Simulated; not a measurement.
**Run report: TiNH2ClF2, molecular dynamics (part 1 of 3)**

- system: TiNH2ClF2
- method: RKS r2SCAN-D4/def2-SVP

It belongs to a series of runs on one base structure; here: dynamics from the start.

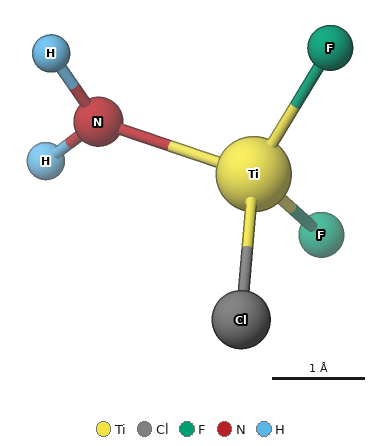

**Figure 1.** The structure as given in the input (ball-and-stick view, seen at a tilt). Sticks mark near contacts. Bond lengths as drawn: Cl–Ti 2.21 Å, F–Ti 1.74 Å, H–N 1.02 Å and N–Ti 1.85 Å.

Input file:
```yaml
crystal:
  periodic: [false, false, false]
  atoms:
    - { symbol: Ti, position_ang: [-0.037762, -0.027347, -0.011799] }
    - { symbol: Cl, position_ang: [0.280494, -0.198207, 2.169] }
    - { symbol: F, position_ang: [1.50896, 0.057167, -0.806605] }
    - { symbol: F, position_ang: [-1.085568, 1.326186, -0.329567] }
    - { symbol: "N", position_ang: [-0.891969, -1.534153, -0.647611] }
    - { symbol: H, position_ang: [-1.904324, -1.654569, -0.682724] }
    - { symbol: H, position_ang: [-0.416431, -2.384276, -0.950595] }
basis:
  gaussian: { orbitals: def2-SVP }
hamiltonian:
  xc: r2scan
  dispersion: d4
md:
  timestep: 0.5
  n_steps: 150
  ensemble: nvt_langevin
  temperature: 500.0
  initial_velocities: maxwell_boltzmann
  seed: 148962
  friction: 0.05
  temperature_schedule:
    - { n_steps: 37, end_temperature: 500.0 }
    - { n_steps: 113, end_temperature: 10.0 }
```

Run as:
```bash
dft run input.yaml --threads 2 --pin off --max-ram 3072MiB --backend cpu --events-out ev --progress --plain --runs-dir out
```

The program's output:
```
Engine: dft, aarch64-unknown-linux-gnu
Functional definition: r2SCAN
  parameter k0 = 0.174
  parameter k1 = 0.065
  parameter a1 = 4.9479
  exchange = r2scan_x(k0 = k0, k1 = k1, a1 = a1)
  correlation = r2scan_c
1159 factors; their error is unknown
mean field evaluation 1: about -42573.4787 eV, gradient 7.7e1 eV
mean field evaluation 2: about -42304.9790 eV, gradient 4.0e2 eV
mean field evaluation 4: about -42581.4337 eV, gradient 4.1e1 eV
mean field evaluation 8: about -42584.7596 eV, gradient 2.2e-1 eV
mean field evaluation 16: about -42584.7133 eV, gradient 6.5e-4 eV
mean field -42584.71327797 eV, -1564.9593480100 hartree, gradient 5.5e-5 eV, S^2 0.000000; 0 other end points of the search recorded, 0 dependent functions left out
the calculation of the forces begins
reference -42584.71332470 eV, -1564.9593497272 hartree; 33, 33 occupied and 68, 68 virtual orbitals, 1159 factors
md step     0: t =     0.00 fs  T =   428.6 K (target 500.0 K)  F+E_penalty+E_count = -42584.75136718 eV  E_kin = 0.387780 eV  (32 SCF iters)
these checks for a lower state are left out or cut short: starts, cluster_reference, orbital_swaps, neighbouring_geometries, increment
1159 factors; their error is unknown
mean field -42584.70869629 eV, -1564.9591796362 hartree, gradient 1.9e-5 eV, S^2 0.000000; 0 other end points of the search recorded, 0 dependent functions left out
the calculation of the forces begins
reference -42584.70874309 eV, -1564.9591813564 hartree; 33, 33 occupied and 68, 68 virtual orbitals, 1159 factors
md step     1: t =     0.50 fs  T =   474.4 K (target 500.0 K)  F+E_penalty+E_count = -42584.74684263 eV  E_kin = 0.429273 eV  (35 SCF iters)
[... from here on the SCF iterations and repeated set-up lines of each step are left out, up to the last step ...]
md step     2: t =     1.00 fs  T =   383.4 K (target 500.0 K)  F+E_penalty+E_count = -42584.73577722 eV  E_kin = 0.346887 eV  (36 SCF iters)
md step     3: t =     1.50 fs  T =   366.1 K (target 500.0 K)  F+E_penalty+E_count = -42584.72471186 eV  E_kin = 0.331235 eV  (35 SCF iters)
md step     4: t =     2.00 fs  T =   348.4 K (target 500.0 K)  F+E_penalty+E_count = -42584.71828168 eV  E_kin = 0.315273 eV  (35 SCF iters)
md step     5: t =     2.50 fs  T =   291.1 K (target 500.0 K)  F+E_penalty+E_count = -42584.71193523 eV  E_kin = 0.263427 eV  (35 SCF iters)
md step     6: t =     3.00 fs  T =   262.2 K (target 500.0 K)  F+E_penalty+E_count = -42584.70159071 eV  E_kin = 0.237286 eV  (35 SCF iters)
md step     7: t =     3.50 fs  T =   292.4 K (target 500.0 K)  F+E_penalty+E_count = -42584.68878817 eV  E_kin = 0.264554 eV  (35 SCF iters)
md step     8: t =     4.00 fs  T =   294.8 K (target 500.0 K)  F+E_penalty+E_count = -42584.67710796 eV  E_kin = 0.266725 eV  (35 SCF iters)
md step     9: t =     4.50 fs  T =   255.6 K (target 500.0 K)  F+E_penalty+E_count = -42584.66634653 eV  E_kin = 0.231295 eV  (36 SCF iters)
md step    10: t =     5.00 fs  T =   260.2 K (target 500.0 K)  F+E_penalty+E_count = -42584.65611893 eV  E_kin = 0.235431 eV  (36 SCF iters)
md step    11: t =     5.50 fs  T =   284.2 K (target 500.0 K)  F+E_penalty+E_count = -42584.64644867 eV  E_kin = 0.257154 eV  (36 SCF iters)
md step    12: t =     6.00 fs  T =   369.7 K (target 500.0 K)  F+E_penalty+E_count = -42584.63767100 eV  E_kin = 0.334536 eV  (35 SCF iters)
md step    13: t =     6.50 fs  T =   380.8 K (target 500.0 K)  F+E_penalty+E_count = -42584.62850289 eV  E_kin = 0.344542 eV  (34 SCF iters)
md step    14: t =     7.00 fs  T =   355.1 K (target 500.0 K)  F+E_penalty+E_count = -42584.61842983 eV  E_kin = 0.321275 eV  (34 SCF iters)
md step    15: t =     7.50 fs  T =   362.2 K (target 500.0 K)  F+E_penalty+E_count = -42584.60848628 eV  E_kin = 0.327738 eV  (34 SCF iters)
md step    16: t =     8.00 fs  T =   382.9 K (target 500.0 K)  F+E_penalty+E_count = -42584.59655139 eV  E_kin = 0.346454 eV  (34 SCF iters)
md step    17: t =     8.50 fs  T =   375.4 K (target 500.0 K)  F+E_penalty+E_count = -42584.58585658 eV  E_kin = 0.339639 eV  (34 SCF iters)
md step    18: t =     9.00 fs  T =   313.5 K (target 500.0 K)  F+E_penalty+E_count = -42584.58136143 eV  E_kin = 0.283664 eV  (32 SCF iters)
md step    19: t =     9.50 fs  T =   289.0 K (target 500.0 K)  F+E_penalty+E_count = -42584.58106592 eV  E_kin = 0.261463 eV  (35 SCF iters)
md step    20: t =    10.00 fs  T =   332.9 K (target 500.0 K)  F+E_penalty+E_count = -42584.57987131 eV  E_kin = 0.301180 eV  (35 SCF iters)
md step    21: t =    10.50 fs  T =   340.9 K (target 500.0 K)  F+E_penalty+E_count = -42584.57853198 eV  E_kin = 0.308479 eV  (36 SCF iters)
md step    22: t =    11.00 fs  T =   368.2 K (target 500.0 K)  F+E_penalty+E_count = -42584.57883556 eV  E_kin = 0.333149 eV  (35 SCF iters)
md step    23: t =    11.50 fs  T =   364.5 K (target 500.0 K)  F+E_penalty+E_count = -42584.57861482 eV  E_kin = 0.329814 eV  (35 SCF iters)
md step    24: t =    12.00 fs  T =   379.4 K (target 500.0 K)  F+E_penalty+E_count = -42584.57934053 eV  E_kin = 0.343308 eV  (35 SCF iters)
md step    25: t =    12.50 fs  T =   428.1 K (target 500.0 K)  F+E_penalty+E_count = -42584.58434882 eV  E_kin = 0.387324 eV  (35 SCF iters)
md step    26: t =    13.00 fs  T =   463.8 K (target 500.0 K)  F+E_penalty+E_count = -42584.59395352 eV  E_kin = 0.419698 eV  (35 SCF iters)
md step    27: t =    13.50 fs  T =   556.1 K (target 500.0 K)  F+E_penalty+E_count = -42584.60532738 eV  E_kin = 0.503149 eV  (35 SCF iters)
md step    28: t =    14.00 fs  T =   603.7 K (target 500.0 K)  F+E_penalty+E_count = -42584.61410725 eV  E_kin = 0.546231 eV  (35 SCF iters)
md step    29: t =    14.50 fs  T =   610.5 K (target 500.0 K)  F+E_penalty+E_count = -42584.61795175 eV  E_kin = 0.552402 eV  (35 SCF iters)
md step    30: t =    15.00 fs  T =   560.5 K (target 500.0 K)  F+E_penalty+E_count = -42584.61312943 eV  E_kin = 0.507174 eV  (35 SCF iters)
md step    31: t =    15.50 fs  T =   459.6 K (target 500.0 K)  F+E_penalty+E_count = -42584.59698070 eV  E_kin = 0.415862 eV  (34 SCF iters)
md step    32: t =    16.00 fs  T =   424.5 K (target 500.0 K)  F+E_penalty+E_count = -42584.57940343 eV  E_kin = 0.384085 eV  (35 SCF iters)
md step    33: t =    16.50 fs  T =   418.8 K (target 500.0 K)  F+E_penalty+E_count = -42584.57119945 eV  E_kin = 0.378964 eV  (35 SCF iters)
md step    34: t =    17.00 fs  T =   498.7 K (target 500.0 K)  F+E_penalty+E_count = -42584.57512879 eV  E_kin = 0.451240 eV  (35 SCF iters)
md step    35: t =    17.50 fs  T =   500.7 K (target 500.0 K)  F+E_penalty+E_count = -42584.58986703 eV  E_kin = 0.453027 eV  (35 SCF iters)
md step    36: t =    18.00 fs  T =   555.0 K (target 500.0 K)  F+E_penalty+E_count = -42584.60615563 eV  E_kin = 0.502181 eV  (35 SCF iters)
md step    37: t =    18.50 fs  T =   552.0 K (target 500.0 K)  F+E_penalty+E_count = -42584.61266144 eV  E_kin = 0.499440 eV  (32 SCF iters)
md step    38: t =    19.00 fs  T =   480.2 K (target 497.8 K)  F+E_penalty+E_count = -42584.60361391 eV  E_kin = 0.434539 eV  (35 SCF iters)
md step    39: t =    19.50 fs  T =   425.0 K (target 493.5 K)  F+E_penalty+E_count = -42584.58570928 eV  E_kin = 0.384577 eV  (35 SCF iters)
md step    40: t =    20.00 fs  T =   400.2 K (target 489.2 K)  F+E_penalty+E_count = -42584.56639190 eV  E_kin = 0.362077 eV  (36 SCF iters)
md step    41: t =    20.50 fs  T =   367.0 K (target 484.8 K)  F+E_penalty+E_count = -42584.55726473 eV  E_kin = 0.332087 eV  (35 SCF iters)
md step    42: t =    21.00 fs  T =   365.0 K (target 480.5 K)  F+E_penalty+E_count = -42584.56425211 eV  E_kin = 0.330287 eV  (35 SCF iters)
md step    43: t =    21.50 fs  T =   423.0 K (target 476.2 K)  F+E_penalty+E_count = -42584.57682612 eV  E_kin = 0.382697 eV  (35 SCF iters)
md step    44: t =    22.00 fs  T =   482.9 K (target 471.8 K)  F+E_penalty+E_count = -42584.58798705 eV  E_kin = 0.436948 eV  (35 SCF iters)
md step    45: t =    22.50 fs  T =   532.6 K (target 467.5 K)  F+E_penalty+E_count = -42584.59089907 eV  E_kin = 0.481877 eV  (35 SCF iters)
md step    46: t =    23.00 fs  T =   591.0 K (target 463.1 K)  F+E_penalty+E_count = -42584.58301369 eV  E_kin = 0.534720 eV  (35 SCF iters)
md step    47: t =    23.50 fs  T =   588.5 K (target 458.8 K)  F+E_penalty+E_count = -42584.56574571 eV  E_kin = 0.532489 eV  (35 SCF iters)
md step    48: t =    24.00 fs  T =   551.2 K (target 454.5 K)  F+E_penalty+E_count = -42584.54399079 eV  E_kin = 0.498719 eV  (35 SCF iters)
md step    49: t =    24.50 fs  T =   570.0 K (target 450.1 K)  F+E_penalty+E_count = -42584.52679339 eV  E_kin = 0.515751 eV  (35 SCF iters)
md step    50: t =    25.00 fs  T =   547.1 K (target 445.8 K)  F+E_penalty+E_count = -42584.52034252 eV  E_kin = 0.495054 eV  (35 SCF iters)
md step    51: t =    25.50 fs  T =   591.0 K (target 441.5 K)  F+E_penalty+E_count = -42584.52672227 eV  E_kin = 0.534785 eV  (35 SCF iters)
md step    52: t =    26.00 fs  T =   586.9 K (target 437.1 K)  F+E_penalty+E_count = -42584.54101973 eV  E_kin = 0.531083 eV  (35 SCF iters)
md step    53: t =    26.50 fs  T =   539.3 K (target 432.8 K)  F+E_penalty+E_count = -42584.55957545 eV  E_kin = 0.487928 eV  (36 SCF iters)
md step    54: t =    27.00 fs  T =   601.9 K (target 428.5 K)  F+E_penalty+E_count = -42584.57688301 eV  E_kin = 0.544615 eV  (35 SCF iters)
md step    55: t =    27.50 fs  T =   645.4 K (target 424.1 K)  F+E_penalty+E_count = -42584.58833293 eV  E_kin = 0.583951 eV  (35 SCF iters)
md step    56: t =    28.00 fs  T =   597.1 K (target 419.8 K)  F+E_penalty+E_count = -42584.58755426 eV  E_kin = 0.540271 eV  (31 SCF iters)
md step    57: t =    28.50 fs  T =   630.8 K (target 415.4 K)  F+E_penalty+E_count = -42584.57074884 eV  E_kin = 0.570763 eV  (36 SCF iters)
md step    58: t =    29.00 fs  T =   602.0 K (target 411.1 K)  F+E_penalty+E_count = -42584.54898139 eV  E_kin = 0.544666 eV  (36 SCF iters)
md step    59: t =    29.50 fs  T =   669.6 K (target 406.8 K)  F+E_penalty+E_count = -42584.53527987 eV  E_kin = 0.605836 eV  (35 SCF iters)
md step    60: t =    30.00 fs  T =   729.6 K (target 402.4 K)  F+E_penalty+E_count = -42584.53275514 eV  E_kin = 0.660149 eV  (35 SCF iters)
md step    61: t =    30.50 fs  T =   671.5 K (target 398.1 K)  F+E_penalty+E_count = -42584.54267360 eV  E_kin = 0.607625 eV  (35 SCF iters)
md step    62: t =    31.00 fs  T =   604.9 K (target 393.8 K)  F+E_penalty+E_count = -42584.55604965 eV  E_kin = 0.547311 eV  (35 SCF iters)
md step    63: t =    31.50 fs  T =   593.8 K (target 389.4 K)  F+E_penalty+E_count = -42584.56788562 eV  E_kin = 0.537247 eV  (35 SCF iters)
md step    64: t =    32.00 fs  T =   626.6 K (target 385.1 K)  F+E_penalty+E_count = -42584.57201713 eV  E_kin = 0.566976 eV  (35 SCF iters)
md step    65: t =    32.50 fs  T =   628.6 K (target 380.8 K)  F+E_penalty+E_count = -42584.56567555 eV  E_kin = 0.568814 eV  (35 SCF iters)
md step    66: t =    33.00 fs  T =   524.2 K (target 376.4 K)  F+E_penalty+E_count = -42584.54737191 eV  E_kin = 0.474270 eV  (36 SCF iters)
md step    67: t =    33.50 fs  T =   436.2 K (target 372.1 K)  F+E_penalty+E_count = -42584.52620515 eV  E_kin = 0.394643 eV  (35 SCF iters)
md step    68: t =    34.00 fs  T =   392.9 K (target 367.7 K)  F+E_penalty+E_count = -42584.50769178 eV  E_kin = 0.355488 eV  (36 SCF iters)
md step    69: t =    34.50 fs  T =   352.2 K (target 363.4 K)  F+E_penalty+E_count = -42584.49560533 eV  E_kin = 0.318647 eV  (35 SCF iters)
md step    70: t =    35.00 fs  T =   336.7 K (target 359.1 K)  F+E_penalty+E_count = -42584.49459403 eV  E_kin = 0.304688 eV  (37 SCF iters)
md step    71: t =    35.50 fs  T =   358.5 K (target 354.7 K)  F+E_penalty+E_count = -42584.50915019 eV  E_kin = 0.324346 eV  (36 SCF iters)
md step    72: t =    36.00 fs  T =   449.2 K (target 350.4 K)  F+E_penalty+E_count = -42584.53524713 eV  E_kin = 0.406430 eV  (35 SCF iters)
md step    73: t =    36.50 fs  T =   490.4 K (target 346.1 K)  F+E_penalty+E_count = -42584.56011820 eV  E_kin = 0.443703 eV  (36 SCF iters)
md step    74: t =    37.00 fs  T =   454.0 K (target 341.7 K)  F+E_penalty+E_count = -42584.57212282 eV  E_kin = 0.410801 eV  (32 SCF iters)
md step    75: t =    37.50 fs  T =   477.2 K (target 337.4 K)  F+E_penalty+E_count = -42584.56635202 eV  E_kin = 0.431792 eV  (35 SCF iters)
md step    76: t =    38.00 fs  T =   423.4 K (target 333.1 K)  F+E_penalty+E_count = -42584.54862688 eV  E_kin = 0.383123 eV  (35 SCF iters)
md step    77: t =    38.50 fs  T =   383.5 K (target 328.7 K)  F+E_penalty+E_count = -42584.53341307 eV  E_kin = 0.346993 eV  (36 SCF iters)
md step    78: t =    39.00 fs  T =   277.0 K (target 324.4 K)  F+E_penalty+E_count = -42584.53126721 eV  E_kin = 0.250618 eV  (36 SCF iters)
md step    79: t =    39.50 fs  T =   256.9 K (target 320.0 K)  F+E_penalty+E_count = -42584.54264009 eV  E_kin = 0.232409 eV  (35 SCF iters)
md step    80: t =    40.00 fs  T =   279.9 K (target 315.7 K)  F+E_penalty+E_count = -42584.56252663 eV  E_kin = 0.253270 eV  (35 SCF iters)
md step    81: t =    40.50 fs  T =   309.4 K (target 311.4 K)  F+E_penalty+E_count = -42584.58211874 eV  E_kin = 0.279949 eV  (36 SCF iters)
md step    82: t =    41.00 fs  T =   312.5 K (target 307.0 K)  F+E_penalty+E_count = -42584.59357532 eV  E_kin = 0.282760 eV  (36 SCF iters)
md step    83: t =    41.50 fs  T =   293.7 K (target 302.7 K)  F+E_penalty+E_count = -42584.58996986 eV  E_kin = 0.265788 eV  (35 SCF iters)
md step    84: t =    42.00 fs  T =   263.2 K (target 298.4 K)  F+E_penalty+E_count = -42584.57486555 eV  E_kin = 0.238150 eV  (36 SCF iters)
md step    85: t =    42.50 fs  T =   230.8 K (target 294.0 K)  F+E_penalty+E_count = -42584.55653520 eV  E_kin = 0.208813 eV  (36 SCF iters)
md step    86: t =    43.00 fs  T =   240.3 K (target 289.7 K)  F+E_penalty+E_count = -42584.53782039 eV  E_kin = 0.217450 eV  (36 SCF iters)
md step    87: t =    43.50 fs  T =   247.3 K (target 285.4 K)  F+E_penalty+E_count = -42584.51792232 eV  E_kin = 0.223741 eV  (36 SCF iters)
md step    88: t =    44.00 fs  T =   244.2 K (target 281.0 K)  F+E_penalty+E_count = -42584.50475437 eV  E_kin = 0.220931 eV  (35 SCF iters)
md step    89: t =    44.50 fs  T =   276.9 K (target 276.7 K)  F+E_penalty+E_count = -42584.51237740 eV  E_kin = 0.250532 eV  (35 SCF iters)
md step    90: t =    45.00 fs  T =   304.0 K (target 272.3 K)  F+E_penalty+E_count = -42584.53460183 eV  E_kin = 0.275064 eV  (35 SCF iters)
md step    91: t =    45.50 fs  T =   407.7 K (target 268.0 K)  F+E_penalty+E_count = -42584.56244085 eV  E_kin = 0.368936 eV  (36 SCF iters)
md step    92: t =    46.00 fs  T =   382.9 K (target 263.7 K)  F+E_penalty+E_count = -42584.57877634 eV  E_kin = 0.346471 eV  (35 SCF iters)
md step    93: t =    46.50 fs  T =   364.9 K (target 259.3 K)  F+E_penalty+E_count = -42584.57248288 eV  E_kin = 0.330149 eV  (33 SCF iters)
md step    94: t =    47.00 fs  T =   301.5 K (target 255.0 K)  F+E_penalty+E_count = -42584.54614377 eV  E_kin = 0.272838 eV  (36 SCF iters)
md step    95: t =    47.50 fs  T =   273.4 K (target 250.7 K)  F+E_penalty+E_count = -42584.51200156 eV  E_kin = 0.247348 eV  (35 SCF iters)
md step    96: t =    48.00 fs  T =   228.7 K (target 246.3 K)  F+E_penalty+E_count = -42584.48712850 eV  E_kin = 0.206895 eV  (36 SCF iters)
md step    97: t =    48.50 fs  T =   246.4 K (target 242.0 K)  F+E_penalty+E_count = -42584.49038757 eV  E_kin = 0.222934 eV  (36 SCF iters)
md step    98: t =    49.00 fs  T =   245.6 K (target 237.7 K)  F+E_penalty+E_count = -42584.51503979 eV  E_kin = 0.222251 eV  (34 SCF iters)
md step    99: t =    49.50 fs  T =   302.0 K (target 233.3 K)  F+E_penalty+E_count = -42584.54324323 eV  E_kin = 0.273275 eV  (36 SCF iters)
md step   100: t =    50.00 fs  T =   295.0 K (target 229.0 K)  F+E_penalty+E_count = -42584.55856157 eV  E_kin = 0.266966 eV  (35 SCF iters)
md step   101: t =    50.50 fs  T =   277.5 K (target 224.6 K)  F+E_penalty+E_count = -42584.55378738 eV  E_kin = 0.251110 eV  (35 SCF iters)
md step   102: t =    51.00 fs  T =   256.0 K (target 220.3 K)  F+E_penalty+E_count = -42584.53396769 eV  E_kin = 0.231623 eV  (35 SCF iters)
md step   103: t =    51.50 fs  T =   196.3 K (target 216.0 K)  F+E_penalty+E_count = -42584.51107014 eV  E_kin = 0.177591 eV  (35 SCF iters)
md step   104: t =    52.00 fs  T =   179.4 K (target 211.6 K)  F+E_penalty+E_count = -42584.49519809 eV  E_kin = 0.162285 eV  (36 SCF iters)
md step   105: t =    52.50 fs  T =   134.8 K (target 207.3 K)  F+E_penalty+E_count = -42584.48954687 eV  E_kin = 0.121929 eV  (36 SCF iters)
md step   106: t =    53.00 fs  T =   157.3 K (target 203.0 K)  F+E_penalty+E_count = -42584.49851121 eV  E_kin = 0.142320 eV  (35 SCF iters)
md step   107: t =    53.50 fs  T =   181.9 K (target 198.6 K)  F+E_penalty+E_count = -42584.51948082 eV  E_kin = 0.164581 eV  (35 SCF iters)
md step   108: t =    54.00 fs  T =   186.8 K (target 194.3 K)  F+E_penalty+E_count = -42584.54473476 eV  E_kin = 0.169044 eV  (36 SCF iters)
md step   109: t =    54.50 fs  T =   220.2 K (target 190.0 K)  F+E_penalty+E_count = -42584.56972929 eV  E_kin = 0.199210 eV  (36 SCF iters)
md step   110: t =    55.00 fs  T =   232.4 K (target 185.6 K)  F+E_penalty+E_count = -42584.58329788 eV  E_kin = 0.210320 eV  (36 SCF iters)
md step   111: t =    55.50 fs  T =   229.5 K (target 181.3 K)  F+E_penalty+E_count = -42584.57622555 eV  E_kin = 0.207620 eV  (36 SCF iters)
md step   112: t =    56.00 fs  T =   220.1 K (target 176.9 K)  F+E_penalty+E_count = -42584.54983841 eV  E_kin = 0.199117 eV  (33 SCF iters)
md step   113: t =    56.50 fs  T =   187.3 K (target 172.6 K)  F+E_penalty+E_count = -42584.52002814 eV  E_kin = 0.169441 eV  (36 SCF iters)
md step   114: t =    57.00 fs  T =   173.7 K (target 168.3 K)  F+E_penalty+E_count = -42584.50532529 eV  E_kin = 0.157194 eV  (36 SCF iters)
md step   115: t =    57.50 fs  T =   151.6 K (target 163.9 K)  F+E_penalty+E_count = -42584.50715068 eV  E_kin = 0.137139 eV  (34 SCF iters)
md step   116: t =    58.00 fs  T =   165.9 K (target 159.6 K)  F+E_penalty+E_count = -42584.51905536 eV  E_kin = 0.150074 eV  (35 SCF iters)
md step   117: t =    58.50 fs  T =   200.1 K (target 155.3 K)  F+E_penalty+E_count = -42584.53745212 eV  E_kin = 0.181053 eV  (36 SCF iters)
md step   118: t =    59.00 fs  T =   205.1 K (target 150.9 K)  F+E_penalty+E_count = -42584.55547573 eV  E_kin = 0.185619 eV  (35 SCF iters)
md step   119: t =    59.50 fs  T =   207.9 K (target 146.6 K)  F+E_penalty+E_count = -42584.56605618 eV  E_kin = 0.188145 eV  (34 SCF iters)
md step   120: t =    60.00 fs  T =   186.0 K (target 142.3 K)  F+E_penalty+E_count = -42584.56580242 eV  E_kin = 0.168340 eV  (35 SCF iters)
md step   121: t =    60.50 fs  T =   161.0 K (target 137.9 K)  F+E_penalty+E_count = -42584.55613776 eV  E_kin = 0.145686 eV  (36 SCF iters)
md step   122: t =    61.00 fs  T =   148.1 K (target 133.6 K)  F+E_penalty+E_count = -42584.54115068 eV  E_kin = 0.134000 eV  (36 SCF iters)
md step   123: t =    61.50 fs  T =   155.2 K (target 129.2 K)  F+E_penalty+E_count = -42584.52702337 eV  E_kin = 0.140395 eV  (36 SCF iters)
md step   124: t =    62.00 fs  T =   146.9 K (target 124.9 K)  F+E_penalty+E_count = -42584.51880364 eV  E_kin = 0.132912 eV  (36 SCF iters)
md step   125: t =    62.50 fs  T =   151.5 K (target 120.6 K)  F+E_penalty+E_count = -42584.52075680 eV  E_kin = 0.137054 eV  (36 SCF iters)
md step   126: t =    63.00 fs  T =   154.0 K (target 116.2 K)  F+E_penalty+E_count = -42584.53211653 eV  E_kin = 0.139301 eV  (34 SCF iters)
md step   127: t =    63.50 fs  T =   171.0 K (target 111.9 K)  F+E_penalty+E_count = -42584.54847701 eV  E_kin = 0.154731 eV  (35 SCF iters)
md step   128: t =    64.00 fs  T =   174.9 K (target 107.6 K)  F+E_penalty+E_count = -42584.56113369 eV  E_kin = 0.158233 eV  (35 SCF iters)
md step   129: t =    64.50 fs  T =   163.0 K (target 103.2 K)  F+E_penalty+E_count = -42584.56591826 eV  E_kin = 0.147487 eV  (36 SCF iters)
md step   130: t =    65.00 fs  T =   166.9 K (target 98.9 K)  F+E_penalty+E_count = -42584.56407552 eV  E_kin = 0.151015 eV  (36 SCF iters)
md step   131: t =    65.50 fs  T =   172.1 K (target 94.6 K)  F+E_penalty+E_count = -42584.55604581 eV  E_kin = 0.155748 eV  (32 SCF iters)
md step   132: t =    66.00 fs  T =   152.0 K (target 90.2 K)  F+E_penalty+E_count = -42584.54557592 eV  E_kin = 0.137555 eV  (36 SCF iters)
md step   133: t =    66.50 fs  T =   129.6 K (target 85.9 K)  F+E_penalty+E_count = -42584.54041928 eV  E_kin = 0.117228 eV  (35 SCF iters)
```

The r2SCAN-D4/def2-SVP dynamics run behind this (7 atoms in its input) took 12 min (wall time) on 2 threads of Arm Neoverse V1, with a peak memory of 0.2 GiB. The host was shared, so the time is rough. The program was a development build.
